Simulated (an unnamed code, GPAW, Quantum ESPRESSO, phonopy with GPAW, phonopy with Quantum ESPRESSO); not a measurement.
## NaAl (Pm-3m): frozen phonons in the unit cell

Aim: the zone-centre modes of NaAl (Pm-3m) from the forces on displaced atoms, in more than one program.

Program: the unnamed code. Level of theory: DFT PBEsol, scalar-relativistic, plane waves, PAW (first level). Results are calculated unless marked as measured.

The structure was built from a prototype and need not be the compound's stable phase.

## Step 1: The starting structure

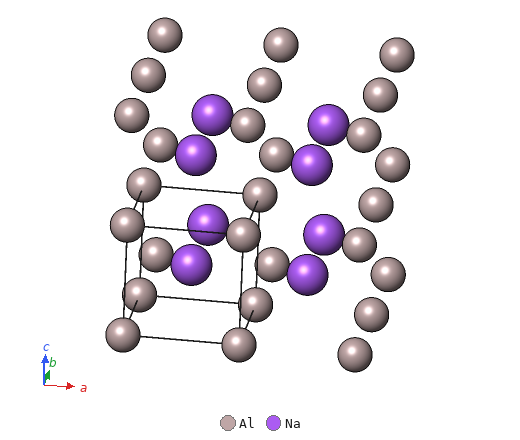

The cell as given, slightly off an axis (aluminium light grey, sodium purple). 2×2×2 cells are drawn. Some periodic images of atoms are drawn too.

Structure file:

```cif
data_structure
_symmetry_space_group_name_H-M 'P 1'
_symmetry_Int_Tables_number 1
_cell_length_a 3.7042
_cell_length_b 3.7042
_cell_length_c 3.7042
_cell_angle_alpha 90.000
_cell_angle_beta 90.000
_cell_angle_gamma 90.000
_cell_volume 50.82
loop_
_atom_site_label
_atom_site_type_symbol
_atom_site_fract_x
_atom_site_fract_y
_atom_site_fract_z
_atom_site_occupancy
Al1 Al 0.00000 0.00000 0.00000 1
Na2 Na 0.50000 0.50000 0.50000 1
```

## Step 2: A probe with smearing

A cheap run with smearing and empty bands tells whether the crystal has a gap, which sets the smearing width and the k meshes later on.

Input file input.yaml:

```yaml
crystal:
  lattice:
    - [3.70418324, 0.0, 0.0]
    - [0.0, 3.70418324, 0.0]
    - [0.0, 0.0, 3.70418324]
  atoms:
    - { symbol: Al, position: [0.0, 0.0, 0.0] }
    - { symbol: Na, position: [0.5, 0.5, 0.5] }
kpoints:
  mp_grid: { grid: [6, 6, 6] }
hamiltonian:
  xc: pbesol
scf:
  occupations: { method: gaussian, width: 0.1 }
output:
  forces: true
  stress: true
  eigenvalues: true
```

Run with:

```bash
$ dft run input.yaml --threads 2 --pin off --max-ram 5120MiB --backend cpu --events-out ev --progress --plain --runs-dir out
```

Numbers of over 12 decimals in the logs are rounded to 6 here.

Output:

```text
Engine: dft, aarch64-unknown-linux-gnu
Pseudopotentials: kind: paw
Pseudopotential: Al, paw, valence charge 3, recommended cutoff 420 eV (normal), Al.paw
Pseudopotential: Na, paw, valence charge 9, recommended cutoff 420 eV (normal), Na.paw
Functional definition: PBEsol
  exchange = pbesol_x
  correlation = pbesol_c
Crystal: 2 atoms, lattice volume = 50.825 Å³
Basis set: ecut = 420 eV, 1021 PW (Γ), exchange–correlation on 50×50×50 points (8 copies of the dense FFT grid, shifted against one another)
Bands: 10, of which v1, the nominal top of the filled ones, is band 6 counted from 1 (5 counted from 0)
Symmetry: 48 space group operations
Space group: Pm-3m (ITA 221), of the structure as read, at distance tolerance 3.7e-5 Å
k-points: 20 of 216
Non-local potential: Al, projectors of the file, l = 0: 2, l = 1: 2, l = 2: 1
Non-local potential: Na, projectors of the file, l = 0: 3, l = 1: 2, l = 2: 1
[...]
E_smearing   = -0.008054  (= −TS)
  E_closure    = -0.000000  (closes the sum)
  Σ components = -1999.656028   (vs F -1999.656028, Δ=0.00e0)
--- Forces (eV/Å), atoms counted from 1 ---
  atom   1  Al     0.00000000     0.00000000     0.00000000
  atom   2  Na     0.00000000     0.00000000     0.00000000
  max |Σ_I F_I| component: 8.41e-30 eV/Å
--- Stress (GPa, compression-positive) ---
       -2.374075       0.000000       0.000000
        0.000000      -2.374075      -0.000000
        0.000000       0.000000      -2.374075
  P = ⅓ Tr σ = -2.3741 GPa (-23.741 kbar)
--- Band table (eV; the first three rows and the last of 20) ---
  k-point 0: bands = ["-48.2244", "-20.3101", "-20.3101", "-20.3101", "-3.2094", "6.7204", "6.7204", "6.7204", "7.9702", "7.9702"]
  k-point 1: bands = ["-48.2242", "-20.3165", "-20.3095", "-20.3095", "-2.9298", "4.4194", "6.9213", "6.9213", "8.2535", "9.3758"]
  k-point 2: bands = ["-48.2238", "-20.3293", "-20.3083", "-20.3083", "-2.1498", "2.0310", "7.4401", "7.4401", "9.0652", "10.3393"]
  k-point 19: bands = ["-48.2221", "-20.3287", "-20.3287", "-20.3287", "2.0922", "3.7164", "3.7164", "3.7164", "6.5808", "6.5808"]
[key lines of the parts left out:]
SCF converged after 6 iterations
Free energy (F): -1999.656028 eV
Fermi energy:    3.310351 eV
```

It took 0.53 s on 2 threads of Arm Neoverse V1, shared host; peak memory 0.26 GiB.

Worked out from the results:

| Quantity | Value |
| --- | --- |
| pressure | -2.374 GPa |
| volume per atom | 25.41 Å³ |
| gap on the k-mesh | 0 eV |

No gap opens on this mesh, so smearing is kept; the start stands at -2.4 GPa.

## Step 3: Relaxing the cell and atoms

Harmonic phonons need atoms free of forces, and the cell at zero pressure is wanted, so the reference level first brings cell and atoms to rest.

input.yaml: that of step 2 with these lines changed.

```diff
@@ -9,3 +9,3 @@
 kpoints:
-  mp_grid: { grid: [6, 6, 6] }
+  mp_grid: { grid: [10, 10, 10] }
 hamiltonian:
@@ -18 +18,6 @@
   eigenvalues: true
+relax:
+  adjacent_minimum: "off"
+  f_tol: 0.005
+  max_steps: 80
+  cell: { stress_tol: 0.05 }
```

Output:

```text
[...]
Crystal: 2 atoms, lattice volume = 50.825 Å³
Basis set: ecut = 420 eV, 1021 PW (Γ), exchange–correlation on 50×50×50 points (8 copies of the dense FFT grid, shifted against one another)
Bands: 10, of which v1, the nominal top of the filled ones, is band 6 counted from 1 (5 counted from 0)
Symmetry: 48 space group operations
[...]
k-points: 56 of 1000
[...]
SCF iter   1: F=—  HF=-1999.669597 eV  |F-HF|=—  |Δ(HF+E_count)|=         —  Δρ=2.28e-3  dr2=1.54e-3  ethr=1.77e-3  ⟨swp⟩=5.3  Hψ=3589  notcnv=0
[...]
SCF iter   6: F=-1999.668622 eV  HF=-1999.668622 eV  |F-HF|=3.39e-9  |Δ(HF+E_count)|=   2.89e-8  Δρ=2.14e-6  dr2=5.25e-9  ethr=8.33e-10  ⟨swp⟩=4.6  Hψ=1728  notcnv=0
SCF 1 converged in 6 iterations: F = -1999.668622 eV  dr2 = 5.25e-9
[...]
relax step   1: F+E_penalty+E_count = -1999.66862218 eV  Δ(F+E_penalty+E_count) = +0.000e0 eV  max|allowed force component| = 2.104e-30 eV/Å  Δτ_max = 0.0000 Å  P = -2.361 GPa  Ω = 50.825 Å³  (6 SCF iters, dr2 threshold 1.00e-7 eV, accepted)
[...]
relax step   2: F+E_penalty+E_count = -1999.70094220 eV  Δ(F+E_penalty+E_count) = -3.232e-2 eV  max|allowed force component| = 3.165e-29 eV/Å  Δτ_max = 0.0000 Å  P = -1.377 GPa  Ω = 48.111 Å³  energy of the carried Pulay correction = +2.142e-4 eV  (4 SCF iters, dr2 threshold 2.00e-7 eV, accepted)
[...]
relax step   4: F+E_penalty+E_count = -1999.71364273 eV  Δ(F+E_penalty+E_count) = -5.844e-4 eV  max|allowed force component| = 3.131e-30 eV/Å  Δτ_max = 0.0000 Å  P = -0.036 GPa  Ω = 45.416 Å³  energy of the carried Pulay correction = +4.389e-4 eV  (3 SCF iters, dr2 threshold 2.00e-7 eV, accepted)
[...]
relax step   5: F+E_penalty+E_count = -1999.71329136 eV  Δ(F+E_penalty+E_count) = +3.514e-4 eV  max|allowed force component| = 5.284e-30 eV/Å  Δτ_max = 0.0000 Å  P = -0.041 GPa  Ω = 45.416 Å³  stress off target by 4.06e-2 GPa  SCF on the basis re-selected at this cell (its energy is not comparable with the rows above)  (4 SCF iters)
basis re-selected at this cell: Δ(F+E_penalty+E_count) = +3.514e-4 eV, ΔP = -0.005 GPa vs the last step (what re-selecting the basis moved, of the pressure what is left beyond the Pulay correction that the steps carried, after the strain that the cell walked since its last selection, with what the two solves' SCF thresholds leave and, on support functions, any second-order correction that the steps lacked; it is no measure of the basis error at this ecutwfc). The dense FFT grid was sized anew with the basis: this SCF ran on 24×24×24 points, the steps before it on 25×25×25, so part of this shift can come from that change (see relax.cell in the input reference). [rest of the remark cut]
SCF converged after 4 iterations
Free energy (F): -1999.713291 eV
[...]
Internal energy: -1999.708741 eV  (E = F + TS)
E sigma→0 (E₀):  -1999.711016 eV
Entropy (-TS):   -0.004550 eV (-2.275 meV/atom)
Fermi energy:    4.180553 eV
[...]
--- Stress (GPa, compression-positive) ---
       -0.040572       0.000000       0.000000
        0.000000      -0.040572       0.000000
        0.000000       0.000000      -0.040572
  P = ⅓ Tr σ = -0.0406 GPa (-0.406 kbar)
--- Band table (eV; the first three rows and the last of 56) ---
[...]
--- Relaxed structure (4 steps of the walk, 4 accepted, 1 SCFs on fresh bases) ---
  F+E_penalty+E_count = -1999.71329136 eV   max|allowed force component| = 5.284e-30 eV/Å   (the final SCF, on the basis selected at the relaxed cell)
  cell:  # Å, volume = 45.4164 Å³
    - [3.567830, 0, 0]
    - [0, 3.567830, 0.0]
    - [0, 0.0, 3.567830]
  atoms:
    - { symbol: Al, position: [0, 0, 0] }
    - { symbol: Na, position: [0.5, 0.5, 0.5] }
```

Wall time 4.8 s (2 threads); peak memory 0.31 GiB; 9.1 s of CPU time.

Relaxation path:

```
step  energy less that of the first step (eV)  largest force component (eV/Å)  pressure (GPa)  volume (Å³)
   1                                   0.0000                          0.0000           -2.36        50.82
   2                                  -0.0323                          0.0000           -1.38        48.11
   3                                  -0.0444                          0.0000            0.36        44.77
   4                                  -0.0450                          0.0000           -0.04        45.42
  5*                                  -0.0447                          0.0000           -0.04        45.42
```

Relaxation steps marked * repeat the geometry before them on a plane-wave basis chosen anew for their cell, so energy and pressure can jump there.

The run keeps the 48 symmetry operations that it works with, so distortions that break them were not tested.

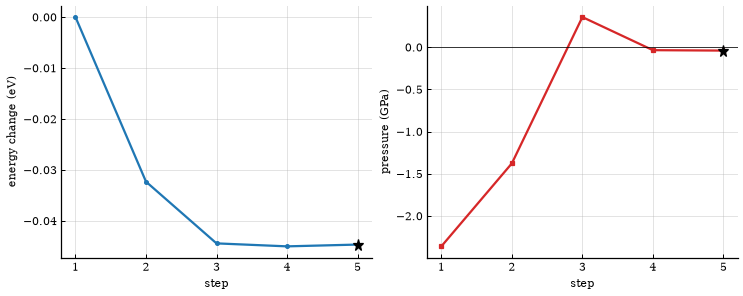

Energy and pressure along the relaxation. Stars mark steps on a basis chosen anew.

```
conventional cell, symmetrised  before  after   change
                         a (Å)   3.704  3.568   -3.7 %
                         b (Å)   3.704  3.568   -3.7 %
                         c (Å)   3.704  3.568   -3.7 %
              volume (Å³/atom)   25.41  22.71  -10.6 %
```

Final coordinates:

```xyz
2
Lattice="3.5678 0.0000 0.0000 0.0000 3.5678 0.0000 0.0000 0.0000 3.5678" Properties=species:S:1:pos:R:3 pbc="T T T"
Al    0.0000    0.0000    0.0000
Na    1.7839    1.7839    1.7839
```

Numbers from this step:

* pressure: -0.04057 GPa
* volume per atom: 22.71 Å³

## Step 4: Relaxation

The search is taken up again from its last cell.

input.yaml, the sections that differ from step 3:

```yaml
crystal:
  lattice:
    - [3.5678296391, 0.0, 0.0]
    - [0.0, 3.5678296391, 0.0]
    - [0.0, 0.0, 3.5678296391]
  atoms:
    - { symbol: Al, position: [0.0, 0.0, 0.0] }
    - { symbol: Na, position: [0.5, 0.5, 0.5] }
output:
  forces: true
  stress: true
  eigenvalues: true
  write_density: true
  write_potential: true
  elf: true
  volumetric_format: npy
# kpoints, hamiltonian, scf, relax: as in step 3
```

Output:

```text
[...]
Crystal: 2 atoms, lattice volume = 45.416 Å³
Basis set: ecut = 420 eV, 895 PW (Γ), exchange–correlation on 48×48×48 points (8 copies of the dense FFT grid, shifted against one another)
Bands: 10, of which v1, the nominal top of the filled ones, is band 6 counted from 1 (5 counted from 0)
Symmetry: 48 space group operations
[...]
k-points: 56 of 1000
[...]
SCF iter   1: F=—  HF=-1999.714570 eV  |F-HF|=—  |Δ(HF+E_count)|=         —  Δρ=2.52e-3  dr2=2.08e-3  ethr=1.77e-3  ⟨swp⟩=5.2  Hψ=3518  notcnv=0
[...]
SCF iter   6: F=-1999.713291 eV  HF=-1999.713291 eV  |F-HF|=2.16e-8  |Δ(HF+E_count)|=   2.11e-7  Δρ=6.91e-6  dr2=3.07e-8  ethr=8.33e-10  ⟨swp⟩=9.1  Hψ=4043  notcnv=0
SCF 1 converged in 6 iterations: F = -1999.713291 eV  dr2 = 3.07e-8
  Residual-converged pass: ⟨swp⟩=1.0  Hψ=786  notcnv=0  max |occ|·‖R‖ = 7.0e-9 eV (tolerance 1.0e-8 eV)  dr2=3.07e-8  dr2_onsite=5.50e-9  max |Δocc| = 1.7e-10
[...]
relax step   1: F+E_penalty+E_count = -1999.71329135 eV  Δ(F+E_penalty+E_count) = +0.000e0 eV  max|allowed force component| = 7.453e-30 eV/Å  Δτ_max = 0.0000 Å  P = -0.041 GPa  Ω = 45.416 Å³  (6 SCF iters, dr2 threshold 1.00e-7 eV, accepted)
[...]
SCF 2 converged in 4 iterations: F = -1999.713291 eV  dr2 = 7.86e-12
relax step   2: F+E_penalty+E_count = -1999.71329136 eV  Δ(F+E_penalty+E_count) = -6.357e-9 eV  max|allowed force component| = 2.627e-29 eV/Å  Δτ_max = 0.0000 Å  P = -0.041 GPa  Ω = 45.416 Å³  stress off target by 4.06e-2 GPa  SCF on the basis re-selected at this cell (its energy is not comparable with the rows above)  (4 SCF iters)
basis re-selected at this cell: Δ(F+E_penalty+E_count) = -6.357e-9 eV, ΔP = +0.000 GPa vs the last step (what re-selecting the basis moved, of the pressure what is left beyond the Pulay correction that the steps carried, after the strain that the cell walked since its last selection, with what the two solves' SCF thresholds leave and, on support functions, any second-order correction that the steps lacked; it is no m [...]
SCF converged after 4 iterations
Free energy (F): -1999.713291 eV
[...]
Internal energy: -1999.708741 eV  (E = F + TS)
E sigma→0 (E₀):  -1999.711016 eV
Entropy (-TS):   -0.004550 eV (-2.275 meV/atom)
Fermi energy:    4.180553 eV
[...]
--- Stress (GPa, compression-positive) ---
       -0.040575       0.000000       0.000000
        0.000000      -0.040575       0.000000
        0.000000       0.000000      -0.040575
  P = ⅓ Tr σ = -0.0406 GPa (-0.406 kbar)
--- Band table (eV; the first three rows and the last of 56) ---
[...]
--- Relaxed structure (1 steps of the walk, 1 accepted, 1 SCFs on fresh bases) ---
[...]
cell:  # Å, volume = 45.4164 Å³
    - [3.5678296391, 0.0, 0.0]
    - [0.0, 3.5678296391, 0.0]
    - [0.0, 0.0, 3.5678296391]
  atoms:
    - { symbol: Al, position: [0.0, 0.0, 0.0] }
    - { symbol: Na, position: [0.5, 0.5, 0.5] }
```

Wall time 1.9 s (2 threads); peak memory 0.3 GiB; 3.6 s of CPU time.

Little changed from the start: no atom moved by 0.005 Å and no cell edge by 0.1 %.

Numbers from this step:

- pressure: -0.04058 GPa

## Step 5: Tight relaxation

Linear response wants forces and stress near zero, so the relaxation is tightened. Mesh or smearing change with it, which can move the cell a little.

input.yaml, the sections that differ from step 4:

```yaml
scf:
  occupations: { method: methfessel_paxton, width: 0.15 }
output:
  forces: true
  stress: true
  eigenvalues: true
relax:
  adjacent_minimum: "off"
  f_tol: 0.001
  max_steps: 60
  cell: { stress_tol: 0.01 }
# crystal, kpoints, hamiltonian: as in step 4
```

Output:

```text
[...]
Crystal: 2 atoms, lattice volume = 45.416 Å³
Basis set: ecut = 420 eV, 895 PW (Γ), exchange–correlation on 48×48×48 points (8 copies of the dense FFT grid, shifted against one another)
Bands: 10, of which v1, the nominal top of the filled ones, is band 6 counted from 1 (5 counted from 0)
Symmetry: 48 space group operations
[...]
k-points: 56 of 1000
[...]
SCF iter   1: F=—  HF=-1999.712683 eV  |F-HF|=—  |Δ(HF+E_count)|=         —  Δρ=2.52e-3  dr2=2.06e-3  ethr=1.77e-3  ⟨swp⟩=5.2  Hψ=3396  notcnv=0
[...]
SCF iter   6: F=-1999.711450 eV  HF=-1999.711450 eV  |F-HF|=2.08e-8  |Δ(HF+E_count)|=   2.07e-7  S|Δr|=    0.00e0  Δρ=6.77e-6  dr2=2.94e-8  ethr=8.33e-10  ⟨swp⟩=5.4  Hψ=2773  notcnv=0
SCF 1 converged in 6 iterations: F = -1999.711450 eV  dr2 = 2.94e-8
[...]
relax step   1: F+E_penalty+E_count = -1999.71144986 eV  Δ(F+E_penalty+E_count) = +0.000e0 eV  max|allowed force component| = 3.277e-29 eV/Å  Δτ_max = 0.0000 Å  P = -0.053 GPa  Ω = 45.416 Å³  (6 SCF iters, dr2 threshold 1.00e-7 eV, accepted)
[...]
relax step   2: F+E_penalty+E_count = -1999.71146803 eV  Δ(F+E_penalty+E_count) = -1.817e-5 eV  max|allowed force component| = 7.313e-30 eV/Å  Δτ_max = 0.0000 Å  P = -0.021 GPa  Ω = 45.363 Å³  energy of the carried Pulay correction = +5.823e-6 eV  (3 SCF iters, dr2 threshold 6.94e-9 eV, accepted)
[...]
relax step   4: F+E_penalty+E_count = -1999.71146608 eV  Δ(F+E_penalty+E_count) = +8.291e-6 eV  max|allowed force component| = 5.818e-30 eV/Å  Δτ_max = 0.0000 Å  P = -0.000 GPa  Ω = 45.327 Å³  stress off target by 1.11e-4 GPa  SCF on the basis re-selected at this cell (its energy is not comparable with the rows above)  (6 SCF iters)
[...]
SCF converged after 6 iterations
Stability not checked: this state was not tested for a lower state beside it, because cold or Methfessel-Paxton smearing, or corrected tetrahedra, fill the levels in a way that the test cannot read (fill_not_monotonic; see scf.lower_state_search)
Free energy (F): -1999.711466 eV
[...]
Internal energy: -1999.710831 eV  (E = F + TS)
E sigma→0 (E₀):  -1999.711307 eV
Entropy (-TS):   -0.000635 eV (-0.318 meV/atom)
Fermi energy:    4.192774 eV
[...]
--- Stress (GPa, compression-positive) ---
       -0.000111      -0.000000       0.000000
       -0.000000      -0.000111       0.000000
        0.000000       0.000000      -0.000111
  P = ⅓ Tr σ = -0.0001 GPa (-0.001 kbar)
--- Band table (eV; the first three rows and the last of 56) ---
[...]
--- Relaxed structure (3 steps of the walk, 3 accepted, 1 SCFs on fresh bases) ---
[...]
cell:  # Å, volume = 45.3266 Å³
    - [3.565479, 0, 0]
    - [0, 3.565479, 0]
    - [0, 0, 3.565479]
  atoms:
    - { symbol: Al, position: [0, 0, 0] }
    - { symbol: Na, position: [0.5, 0.5, 0.5] }
```

Wall time 3.2 s (2 threads); peak memory 0.3 GiB; 6.1 s of CPU time.

Little changed from the start: no atom moved by 0.005 Å and no cell edge by 0.1 %.

Numbers from this step:

| Property | Result |
| --- | --- |
| pressure | -1.11e-4 GPa |
| volume per atom | 22.66 Å³ |

The pressure is down to 1.1e-4 GPa, small enough for phonons.

## Step 6: Linear response in the unnamed code

Linear response needs no supercell and no finite shift, so it serves as the reference.

Input file input.yaml:

```yaml
crystal:
  lattice:
    - [3.5654785339, 0.0, 0.0]
    - [0.0, 3.5654785339, 0.0]
    - [0.0, 0.0, 3.5654785339]
  atoms:
    - { symbol: Al, position: [0.0, 0.0, 0.0] }
    - { symbol: Na, position: [0.5, 0.5, 0.5] }
kpoints:
  mp_grid: { grid: [10, 10, 10] }
hamiltonian:
  xc: pbesol
scf:
  occupations: { method: fermi_dirac, width: 0.1 }
output:
  eigenvalues: true
phonons:
  method: dfpt
```

Output:

```text
[...]
Crystal: 2 atoms, lattice volume = 45.327 Å³
Basis set: ecut = 420 eV, 895 PW (Γ), exchange–correlation on 48×48×48 points (8 copies of the dense FFT grid, shifted against one another)
Bands: 10, of which v1, the nominal top of the filled ones, is band 6 counted from 1 (5 counted from 0)
Symmetry: 48 space group operations
k-points: 126 of 1000 (irreducible under 8 space group operations, time reversal used)
[...]
SCF iter   1: F=—  HF=-1999.725635 eV  |F-HF|=—  |Δ(HF+E_count)|=         —  Δρ=2.54e-3  dr2=2.13e-3  ethr=1.77e-3  ⟨swp⟩=5.2  Hψ=7865  notcnv=0
[...]
SCF iter   8: F=-1999.724352 eV  HF=-1999.724352 eV  |F-HF|=6.59e-12  |Δ(HF+E_count)|=  7.89e-10  Δρ=1.15e-7  dr2=8.26e-12  ethr=1.00e-12  ⟨swp⟩=4.1  Hψ=5677  notcnv=0
SCF 1 converged in 8 iterations: F = -1999.724352 eV  dr2 = 8.26e-12
[...]
DFPT response loops at Γ: preconditioner auto → Kerker (q_TF=auto, 2.186 Å⁻¹) (partly filled bands, converged f_vac=0.000); β = 1.00, the filter's whole step (`scf.mixing.beta` (0.50) is not read by the response loops under this deck's `scf.mixing.preconditioner`; to damp them name `kerker` or `kerker_dos`, under which they read `scf.mixing.beta`, and type it under 1.00, their step now; both keys bind the ground state too); Broyden in place of MSR1
SCF converged after 8 iterations
Free energy (F): -1999.724352 eV
[...]
Internal energy: -1999.697961 eV  (E = F + TS)
E sigma→0 (E₀):  -1999.711156 eV
Entropy (-TS):   -0.026391 eV (-13.195 meV/atom)
Fermi energy:    4.184348 eV
[...]
--- Band table (eV; the first three rows and the last of 126) ---
[...]
--- Phonons (Γ-DFPT): 2 representative perturbations + reference, on 126 of 1000 k-points (Σ response iterations 6) ---
  k mesh reduced under 8 symmetry operations, with k and −k counted as one. Each operation leaves every solved perturbation unchanged. A smaller set is not used because it would not reduce the number of displacements times k-points to solve
  ASR residual: 1.270e-4 → 0.000e0 eV/Å²; symmetrization residual: 2.883e-6 eV/Å²
  ASR residual per site (eV/Å²): 6.86e-6 1.27e-4
  Γ frequencies (cm⁻¹): 0.00 0.00 0.00 225.65 225.65 225.65
  non-analytic LO–TO correction: not included (Born effective charges unavailable; polar crystals: no LO–TO splitting at Γ)
```

It took 5.7 s on 2 threads; peak memory 0.43 GiB.

Numbers from this step:

```
sum-rule residual before enforcement             : 1.27e-4 eV/Å²
highest optical zone-centre mode (no LO-TO term) : 225.7 cm⁻¹
lowest optical zone-centre mode                  : 225.7 cm⁻¹
```

No LO-TO term; unit eigenvectors of the mass-weighted matrix. Modes at Γ, with each element's share of the kinetic energy:

```
mode  frequency (cm⁻¹)  symmetry  Al %  Na %
   1               0.0       T1u    54    46
   2               0.0       T1u    54    46
   3               0.0       T1u    54    46
   4             225.7       T1u    46    54
   5             225.7       T1u    46    54
   6             225.7       T1u    46    54
```

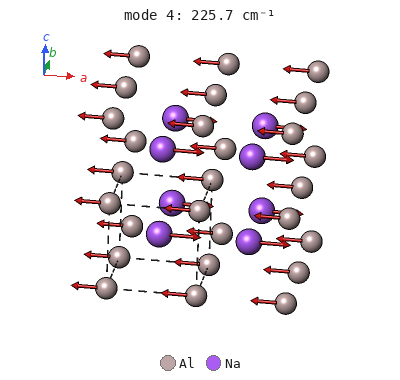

Displacement patterns of mode 4 at Γ; arrows are exaggerated. 2×2×2 cells are drawn. Some periodic images of atoms are drawn too.

The lowest optical mode at Γ lies at 226 cm⁻¹.

[end of part 1 of 2]

[Host names and launcher messages were left out of these logs when they were recorded.]

[Logs are printed without paths, hosts, clocks, repeated set-up lines and the standing remarks that a program may print on its own settings, such as how far it seeks lower states.]

[Hosts, paths, dates, database ids (printed as entryN), source tags and the programs' standing remarks are cut or masked in the printed files.]

[This study's Quantum ESPRESSO runs used version 7.5.]
